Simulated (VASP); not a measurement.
**Geometry relaxation of LaTe (part 1 of 3)**

LaTe (2 atoms in the cell), computed with Kohn-Sham DFT of a periodic cell, PBEsol, VASP PAW PBE potentials, recommended, no spin polarisation (VASP 6.6.1).

The structure was built on a prototype by a generator; it need not be a known phase.

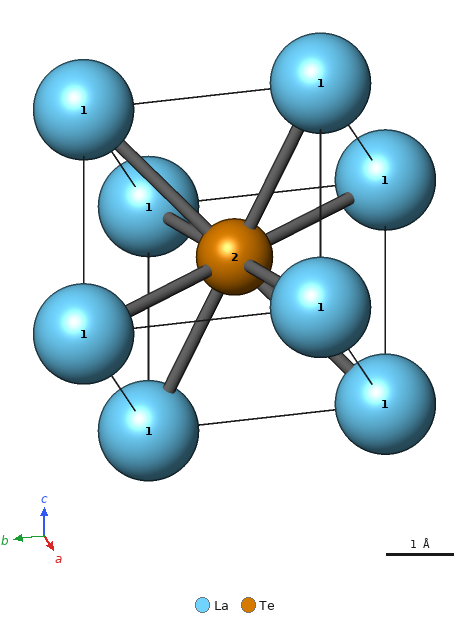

Fig. 1: The structure as given in the input (ball-and-stick view of the cell of the calculation, seen at an oblique angle; atoms are numbered from 1 in the order of the input). Near neighbours in the crystal (not all of them lie inside the picture): La has 8 Te at 3.18 Å; Te has 8 La at 3.18 Å.

Summary

```tsv
quantity	value
outcome	converged
space group (tolerance 0.01 Å)	Pm-3m (221)
electrons treated	17
free energy	−10.8957 eV
Fermi energy	12.868 eV
gap on the k-point mesh	none (metallic)
pressure	30.01 GPa
final volume	44.68 Å³
largest force (length of the vector) at the end	under 0.001 eV/Å
final cell	a = 3.548 Å, b = 3.548 Å, c = 3.548 Å, α = 90.00°, β = 90.00°, γ = 90.00°
hardware	1 thread of Intel Xeon (Sapphire Rapids), 192 GiB of memory available, shared host
wall time	12 min
peak memory	0.27 GiB
```

Remarks

The cell was relaxed to the target pressure of the input; what is minimised is then the enthalpy E + pV. The volume changed by more than 5 % on the plane waves of the start, so the result carries a basis error; a second relaxation from the end is advised.

INCAR
```
SYSTEM = LaTe
ALGO = Fast
EDIFF = 1E-6
EDIFFG = -0.005
ENCUT = 600
GGA = PS
IBRION = 2
ISIF = 3
ISMEAR = 0
LASPH = .TRUE.
LCHARG = .FALSE.
LREAL = .FALSE.
LWAVE = .FALSE.
NELM = 80
NSW = 80
PREC = Accurate
PSTRESS = 300.0
SIGMA = 0.05
```

KPOINTS
```
k-points
0
G
  12 12 12
  0 0 0
```

POSCAR
```
LaTe
1.0
    3.6683180593      0.0000000000      0.0000000000
    0.0000000000      3.6683180593      0.0000000000
    0.0000000000      0.0000000000      3.6683180593
La Te
1 1
Direct
    0.0000000000      0.0000000000      0.0000000000
    0.5000000000      0.5000000000      0.5000000000
```

Command:
```bash
cat potpaw_PBE.64/La/POTCAR potpaw_PBE.64/Te/POTCAR > POTCAR
mpirun -np 1 vasp_std > vasp.out
```

OSZICAR
```
N       E                     dE             d eps       ncg     rms          rms(c)
DAV:   1     0.147851237391E+03    0.14785E+03   -0.65321E+03  2024   0.199E+03
DAV:   2     0.147838745784E+01   -0.14637E+03   -0.14354E+03  2960   0.269E+02
DAV:   3    -0.101717700249E+02   -0.11650E+02   -0.10994E+02  2888   0.118E+02
DAV:   4    -0.115094623639E+02   -0.13377E+01   -0.10801E+01  3808   0.241E+01
DAV:   5    -0.116074993868E+02   -0.98037E-01   -0.92804E-01  3048   0.589E+00    0.560E+00
RMM:   6    -0.115478558318E+02    0.59644E-01   -0.11556E-01  2632   0.442E+00    0.330E+00
RMM:   7    -0.115404530130E+02    0.74028E-02   -0.21406E-01  2774   0.365E+00    0.436E-01
RMM:   8    -0.115349931325E+02    0.54599E-02   -0.41232E-02  2674   0.246E+00    0.255E-01
RMM:   9    -0.115364866218E+02   -0.14935E-02   -0.14894E-02  2889   0.858E-01    0.127E-01
RMM:  10    -0.115371525879E+02   -0.66597E-03   -0.44216E-03  3195   0.487E-01    0.701E-02
RMM:  11    -0.115375703681E+02   -0.41778E-03   -0.24756E-03  3218   0.368E-01    0.368E-02
RMM:  12    -0.115377724474E+02   -0.20208E-03   -0.15608E-03  3201   0.297E-01    0.126E-02
RMM:  13    -0.115378627349E+02   -0.90287E-04   -0.90671E-04  3212   0.205E-01    0.918E-03
RMM:  14    -0.115379109531E+02   -0.48218E-04   -0.60045E-04  3123   0.172E-01    0.472E-03
RMM:  15    -0.115379427338E+02   -0.31781E-04   -0.31850E-04  2812   0.108E-01    0.673E-03
RMM:  16    -0.115379679901E+02   -0.25256E-04   -0.25290E-04  2518   0.820E-02    0.655E-03
RMM:  17    -0.115379833969E+02   -0.15407E-04   -0.15802E-04  2413   0.670E-02    0.853E-03
RMM:  18    -0.115379958727E+02   -0.12476E-04   -0.12941E-04  2330   0.599E-02    0.989E-03
RMM:  19    -0.115380035945E+02   -0.77217E-05   -0.84823E-05  2273   0.536E-02    0.120E-02
RMM:  20    -0.115380103606E+02   -0.67661E-05   -0.70673E-05  2200   0.473E-02    0.131E-02
RMM:  21    -0.115380162471E+02   -0.58866E-05   -0.47988E-05  2130   0.434E-02    0.119E-02
RMM:  22    -0.115380198047E+02   -0.35575E-05   -0.38387E-05  2069   0.393E-02    0.118E-02
RMM:  23    -0.115380219422E+02   -0.21375E-05   -0.26835E-05  2016   0.367E-02    0.134E-02
RMM:  24    -0.115380261895E+02   -0.42473E-05   -0.24964E-05  1969   0.369E-02    0.110E-02
RMM:  25    -0.115380270443E+02   -0.85482E-06   -0.15611E-05  1894   0.350E-02    0.126E-02
RMM:  26    -0.115380296200E+02   -0.25756E-05   -0.15449E-05  1877   0.360E-02    0.101E-02
RMM:  27    -0.115380315865E+02   -0.19665E-05   -0.12647E-05  1881   0.398E-02    0.799E-03
RMM:  28    -0.115380333145E+02   -0.17280E-05   -0.15107E-05  2014   0.416E-02    0.733E-03
RMM:  29    -0.115380348251E+02   -0.15106E-05   -0.90028E-06  1873   0.315E-02    0.608E-03
RMM:  30    -0.115380358878E+02   -0.10627E-05   -0.68964E-06  1738   0.357E-02    0.451E-03
RMM:  31    -0.115380367048E+02   -0.81701E-06   -0.58081E-06  1697   0.353E-02
   1 F= -.22950650E+01 E0= -.22937735E+01  d E =-.229506E+01
       N       E                     dE             d eps       ncg     rms          rms(c)
DAV:   1    -0.155489380337E+02   -0.40109E+01   -0.30571E+02  2120   0.238E+02    0.234E+01
RMM:   2    -0.877590223446E+01    0.67730E+01   -0.13001E+01  2394   0.896E+01    0.117E+01
RMM:   3    -0.712086306694E+01    0.16550E+01   -0.18408E+01  2604   0.576E+01    0.517E+00
RMM:   4    -0.718498966237E+01   -0.64127E-01   -0.23931E+00  2662   0.199E+01    0.456E+00
RMM:   5    -0.724123741014E+01   -0.56248E-01   -0.56716E-01  2972   0.520E+00    0.541E+00
RMM:   6    -0.726533789472E+01   -0.24100E-01   -0.13416E-01  3076   0.279E+00    0.702E+00
RMM:   7    -0.828678672757E+01   -0.10214E+01   -0.44279E+00  2936   0.278E+01    0.211E+01
RMM:   8    -0.811784748564E+01    0.16894E+00   -0.24653E-01  2872   0.608E+00    0.193E+01
RMM:   9    -0.812845546976E+01   -0.10608E-01   -0.99164E-02  3032   0.193E+00    0.194E+01
RMM:  10    -0.818180231309E+01   -0.53347E-01   -0.40140E-02  2992   0.150E+00    0.206E+01
RMM:  11    -0.721609996540E+01    0.96570E+00   -0.72215E+00  3454   0.391E+01    0.229E+00
RMM:  12    -0.727995551293E+01   -0.63856E-01   -0.57172E-01  3104   0.989E+00    0.591E+00
RMM:  13    -0.723240634471E+01    0.47549E-01   -0.50518E-01  3065   0.939E+00    0.158E+00
RMM:  14    -0.723782903203E+01   -0.54227E-02   -0.29386E-02  2830   0.160E+00    0.159E+00
RMM:  15    -0.722552094675E+01    0.12308E-01   -0.33487E-02  2714   0.316E+00    0.448E-01
RMM:  16    -0.722964025136E+01   -0.41193E-02   -0.62979E-02  2776   0.361E+00    0.154E+00
RMM:  17    -0.722955039092E+01    0.89860E-04   -0.42947E-03  2838   0.733E-01    0.143E+00
RMM:  18    -0.722923831262E+01    0.31208E-03   -0.10344E-03  2928   0.275E-01    0.140E+00
RMM:  19    -0.722940682950E+01   -0.16852E-03   -0.17572E-03  2776   0.478E-01    0.113E+00
RMM:  20    -0.722965957168E+01   -0.25274E-03   -0.20438E-03  2908   0.498E-01    0.105E+00
RMM:  21    -0.723026255381E+01   -0.60298E-03   -0.14902E-03  2850   0.388E-01    0.112E+00
RMM:  22    -0.723030223045E+01   -0.39677E-04   -0.50622E-04  2813   0.156E-01    0.112E+00
RMM:  23    -0.723060405046E+01   -0.30182E-03   -0.57347E-04  2771   0.165E-01    0.114E+00
RMM:  24    -0.723062060510E+01   -0.16555E-04   -0.24456E-04  2478   0.964E-02    0.114E+00
RMM:  25    -0.723089394758E+01   -0.27334E-03   -0.44132E-04  2741   0.155E-01    0.116E+00
RMM:  26    -0.723100350599E+01   -0.10956E-03   -0.23130E-04  2720   0.129E-01    0.117E+00
RMM:  27    -0.723102175403E+01   -0.18248E-04   -0.29722E-04  2503   0.109E-01    0.117E+00
RMM:  28    -0.723101406260E+01    0.76914E-05   -0.11399E-04  2101   0.107E-01    0.116E+00
RMM:  29    -0.723090528838E+01    0.10877E-03   -0.26607E-04  2495   0.180E-01    0.115E+00
RMM:  30    -0.722724113965E+01    0.36641E-02   -0.11563E-02  3472   0.129E+00    0.842E-01
RMM:  31    -0.722511103923E+01    0.21301E-02   -0.35187E-03  3467   0.648E-01    0.697E-01
RMM:  32    -0.722458875737E+01    0.52228E-03   -0.96682E-04  3004   0.248E-01    0.668E-01
RMM:  33    -0.722426708484E+01    0.32167E-03   -0.36114E-04  3306   0.225E-01    0.680E-01
RMM:  34    -0.722424739378E+01    0.19691E-04   -0.21795E-04  2567   0.100E-01    0.693E-01
RMM:  35    -0.722425410811E+01   -0.67143E-05   -0.10776E-04  2177   0.708E-02    0.694E-01
RMM:  36    -0.722370593790E+01    0.54817E-03   -0.32266E-04  3401   0.191E-01    0.630E-01
RMM:  37    -0.722166127063E+01    0.20447E-02   -0.22299E-03  3467   0.703E-01    0.562E-01
RMM:  38    -0.722126344086E+01    0.39783E-03   -0.37403E-04  3199   0.197E-01    0.590E-01
RMM:  39    -0.722135118414E+01   -0.87743E-04   -0.10558E-04  2093   0.821E-02    0.593E-01
RMM:  40    -0.722163723911E+01   -0.28605E-03   -0.81217E-05  2838   0.923E-02    0.556E-01
RMM:  41    -0.722175966369E+01   -0.12242E-03   -0.48231E-05  2159   0.732E-02    0.539E-01
RMM:  42    -0.722193279207E+01   -0.17313E-03   -0.86819E-05  3095   0.125E-01    0.503E-01
RMM:  43    -0.722224678370E+01   -0.31399E-03   -0.61058E-05  2642   0.102E-01    0.485E-01
RMM:  44    -0.722256546336E+01   -0.31868E-03   -0.78902E-05  2693   0.110E-01    0.460E-01
RMM:  45    -0.722315216703E+01   -0.58670E-03   -0.31690E-04  3285   0.212E-01    0.412E-01
RMM:  46    -0.722451455171E+01   -0.13624E-02   -0.20123E-03  3432   0.497E-01    0.301E-01
RMM:  47    -0.722572484860E+01   -0.12103E-02   -0.36335E-03  3459   0.591E-01    0.187E-01
RMM:  48    -0.722649757223E+01   -0.77272E-03   -0.37541E-03  3446   0.561E-01    0.893E-02
RMM:  49    -0.722680369404E+01   -0.30612E-03   -0.21523E-03  3120   0.390E-01    0.405E-02
RMM:  50    -0.722695490756E+01   -0.15121E-03   -0.13967E-03  3002   0.276E-01    0.255E-02
RMM:  51    -0.722703406305E+01   -0.79155E-04   -0.77044E-04  2640   0.181E-01    0.235E-02
RMM:  52    -0.722709786407E+01   -0.63801E-04   -0.69872E-04  2941   0.194E-01    0.120E-02
RMM:  53    -0.722713942543E+01   -0.41561E-04   -0.42901E-04  2923   0.131E-01    0.791E-03
RMM:  54    -0.722717956738E+01   -0.40142E-04   -0.40371E-04  2631   0.124E-01    0.401E-03
RMM:  55    -0.722720684057E+01   -0.27273E-04   -0.27535E-04  2413   0.997E-02    0.474E-03
RMM:  56    -0.722723045253E+01   -0.23612E-04   -0.23964E-04  2255   0.916E-02    0.293E-03
RMM:  57    -0.722724723149E+01   -0.16779E-04   -0.16867E-04  2201   0.827E-02    0.394E-03
RMM:  58    -0.722726205546E+01   -0.14824E-04   -0.14780E-04  2054   0.718E-02    0.399E-03
RMM:  59    -0.722727244112E+01   -0.10386E-04   -0.10465E-04  1969   0.650E-02    0.581E-03
RMM:  60    -0.722728017188E+01   -0.77308E-05   -0.84821E-05  1851   0.545E-02    0.101E-02
RMM:  61    -0.722728623121E+01   -0.60593E-05   -0.63080E-05  1769   0.497E-02    0.124E-02
RMM:  62    -0.722729183948E+01   -0.56083E-05   -0.55012E-05  1771   0.460E-02    0.133E-02
RMM:  63    -0.722729655844E+01   -0.47190E-05   -0.44589E-05  1740   0.447E-02    0.144E-02
RMM:  64    -0.722729963689E+01   -0.30785E-05   -0.34317E-05  1705   0.416E-02    0.163E-02
RMM:  65    -0.722730204135E+01   -0.24045E-05   -0.25413E-05  1684   0.379E-02    0.174E-02
RMM:  66    -0.722730413791E+01   -0.20966E-05   -0.20759E-05  1637   0.359E-02    0.184E-02
RMM:  67    -0.722730341381E+01    0.72410E-06   -0.13997E-05  1572   0.329E-02    0.220E-02
RMM:  68    -0.722730530485E+01   -0.18910E-05   -0.13194E-05  1498   0.296E-02    0.222E-02
RMM:  69    -0.722730611054E+01   -0.80569E-06   -0.93350E-06  1483   0.279E-02
   2 F= -.73490136E+00 E0= -.73416629E+00  d E =0.156016E+01
       N       E                     dE             d eps       ncg     rms          rms(c)
DAV:   1    -0.175439556992E+02   -0.10317E+02   -0.15949E+02  2548   0.129E+02    0.234E+01
RMM:   2    -0.470371379356E+01    0.12840E+02   -0.63138E+01  2643   0.178E+02    0.612E+00
RMM:   3    -0.812386087122E+01   -0.34201E+01   -0.37145E+01  2858   0.408E+01    0.323E+00
RMM:   4    -0.833279067473E+01   -0.20893E+00   -0.89168E+00  2809   0.157E+01    0.269E+00
RMM:   5    -0.797611832907E+01    0.35667E+00   -0.62831E+00  2730   0.229E+01    0.160E+00
RMM:   6    -0.837912504164E+01   -0.40301E+00   -0.37259E+00  2913   0.785E+00    0.138E+00
RMM:   7    -0.865975134640E+01   -0.28063E+00   -0.29937E+00  2866   0.633E+00    0.922E-01
RMM:   8    -0.892290394912E+01   -0.26315E+00   -0.24522E+00  2795   0.493E+00    0.514E-01
RMM:   9    -0.922349617836E+01   -0.30059E+00   -0.23813E+00  2855   0.377E+00    0.930E-01
RMM:  10    -0.938406321424E+01   -0.16057E+00   -0.16902E+00  2793   0.398E+00    0.765E-01
RMM:  11    -0.953957432733E+01   -0.15551E+00   -0.14106E+00  2905   0.579E+00    0.252E-01
RMM:  12    -0.973615172414E+01   -0.19658E+00   -0.15919E+00  2961   0.258E+00    0.338E-01
RMM:  13    -0.993844650861E+01   -0.20229E+00   -0.18031E+00  2701   0.282E+00    0.725E-01
RMM:  14    -0.100259118384E+02   -0.87465E-01   -0.80635E-01  2785   0.167E+00    0.712E-01
RMM:  15    -0.101002991996E+02   -0.74387E-01   -0.47936E-01  2821   0.169E+00    0.654E-01
RMM:  16    -0.101317818829E+02   -0.31483E-01   -0.27257E-01  3030   0.101E+00    0.692E-01
RMM:  17    -0.101844146571E+02   -0.52633E-01   -0.24172E-01  2876   0.720E-01    0.758E-01
RMM:  18    -0.102243148439E+02   -0.39900E-01   -0.31476E-01  2968   0.126E+00    0.628E-01
RMM:  19    -0.102787962989E+02   -0.54481E-01   -0.49261E-01  2811   0.819E-01    0.727E-01
RMM:  20    -0.103009898579E+02   -0.22194E-01   -0.20245E-01  2798   0.671E-01    0.696E-01
RMM:  21    -0.103649220937E+02   -0.63932E-01   -0.22304E-01  2964   0.513E-01    0.694E-01
RMM:  22    -0.104332940866E+02   -0.68372E-01   -0.17871E-01  2770   0.461E-01    0.723E-01
RMM:  23    -0.104494639385E+02   -0.16170E-01   -0.18913E-01  3317   0.101E+00    0.616E-01
RMM:  24    -0.105058693410E+02   -0.56405E-01   -0.28624E-01  2909   0.502E-01    0.652E-01
RMM:  25    -0.105112741742E+02   -0.54048E-02   -0.58796E-02  2979   0.341E-01    0.648E-01
RMM:  26    -0.105134188873E+02   -0.21447E-02   -0.19020E-02  2391   0.180E-01    0.651E-01
RMM:  27    -0.105150067652E+02   -0.15879E-02   -0.10733E-02  2366   0.166E-01    0.657E-01
RMM:  28    -0.105148028751E+02    0.20389E-03   -0.47163E-03  2524   0.161E-01    0.648E-01
RMM:  29    -0.105184039653E+02   -0.36011E-02   -0.43464E-03  3350   0.396E-01    0.690E-01
RMM:  30    -0.105193280542E+02   -0.92409E-03   -0.20114E-03  2920   0.141E-01    0.699E-01
RMM:  31    -0.105220487716E+02   -0.27207E-02   -0.16066E-03  1962   0.778E-02    0.671E-01
RMM:  32    -0.105491498302E+02   -0.27101E-01   -0.21711E-01  3412   0.454E-01    0.735E-01
RMM:  33    -0.105903680326E+02   -0.41218E-01   -0.30532E-01  2147   0.199E-01    0.782E-01
RMM:  34    -0.105964379055E+02   -0.60699E-02   -0.71073E-02  3015   0.266E-01    0.767E-01
RMM:  35    -0.105918546693E+02    0.45832E-02   -0.86132E-03  3428   0.514E-01    0.701E-01
RMM:  36    -0.105920104476E+02   -0.15578E-03   -0.13907E-03  3379   0.289E-01    0.597E-01
RMM:  37    -0.106465617079E+02   -0.54551E-01   -0.52683E-01  2488   0.175E-01    0.660E-01
RMM:  38    -0.106609096583E+02   -0.14348E-01   -0.11006E-01  2395   0.249E-01    0.678E-01
RMM:  39    -0.106631291068E+02   -0.22194E-02   -0.13831E-02  3429   0.366E-01    0.609E-01
RMM:  40    -0.106872766661E+02   -0.24148E-01   -0.24774E-01  3039   0.173E-01    0.631E-01
RMM:  41    -0.106886556074E+02   -0.13789E-02   -0.28597E-02  3372   0.255E-01    0.615E-01
RMM:  42    -0.106889081543E+02   -0.25255E-03   -0.39898E-03  2194   0.773E-02    0.613E-01
RMM:  43    -0.106845942916E+02    0.43139E-02   -0.26972E-03  3440   0.581E-01    0.564E-01
RMM:  44    -0.106846176839E+02   -0.23392E-04   -0.51839E-04  2502   0.987E-02    0.569E-01
RMM:  45    -0.106842461749E+02    0.37151E-03   -0.37681E-04  2646   0.892E-02    0.562E-01
RMM:  46    -0.106873405788E+02   -0.30944E-02   -0.28310E-04  3220   0.112E-01    0.519E-01
RMM:  47    -0.106995442962E+02   -0.12204E-01   -0.11168E-01  3179   0.208E-01    0.551E-01
RMM:  48    -0.106994264858E+02    0.11781E-03   -0.23608E-03  2677   0.105E-01    0.553E-01
RMM:  49    -0.106988817359E+02    0.54475E-03   -0.61803E-04  2938   0.105E-01    0.537E-01
RMM:  50    -0.107186863656E+02   -0.19805E-01   -0.32440E-02  2491   0.696E-02    0.533E-01
RMM:  51    -0.107196110547E+02   -0.92469E-03   -0.11688E-02  2199   0.109E-01    0.529E-01
RMM:  52    -0.107181116879E+02    0.14994E-02   -0.43622E-03  3401   0.281E-01    0.491E-01
RMM:  53    -0.107174028941E+02    0.70879E-03   -0.33276E-03  3287   0.173E-01    0.465E-01
RMM:  54    -0.107151063828E+02    0.22965E-02   -0.23523E-03  3431   0.389E-01    0.412E-01
RMM:  55    -0.107142789996E+02    0.82738E-03   -0.16636E-03  3339   0.193E-01    0.383E-01
RMM:  56    -0.107133693463E+02    0.90965E-03   -0.10341E-03  3351   0.207E-01    0.353E-01
RMM:  57    -0.107129566947E+02    0.41265E-03   -0.85973E-04  3305   0.147E-01    0.340E-01
RMM:  58    -0.107137781837E+02   -0.82149E-03   -0.46269E-04  3319   0.172E-01    0.359E-01
RMM:  59    -0.107138877023E+02   -0.10952E-03   -0.38705E-04  1882   0.438E-02    0.358E-01
RMM:  60    -0.107202224505E+02   -0.63347E-02   -0.12619E-02  3430   0.377E-01    0.305E-01
RMM:  61    -0.107205078136E+02   -0.28536E-03   -0.69482E-03  3420   0.262E-01    0.272E-01
RMM:  62    -0.107195775765E+02    0.93024E-03   -0.19752E-03  3436   0.298E-01    0.233E-01
RMM:  63    -0.107196659567E+02   -0.88380E-04   -0.96993E-04  2338   0.630E-02    0.232E-01
```
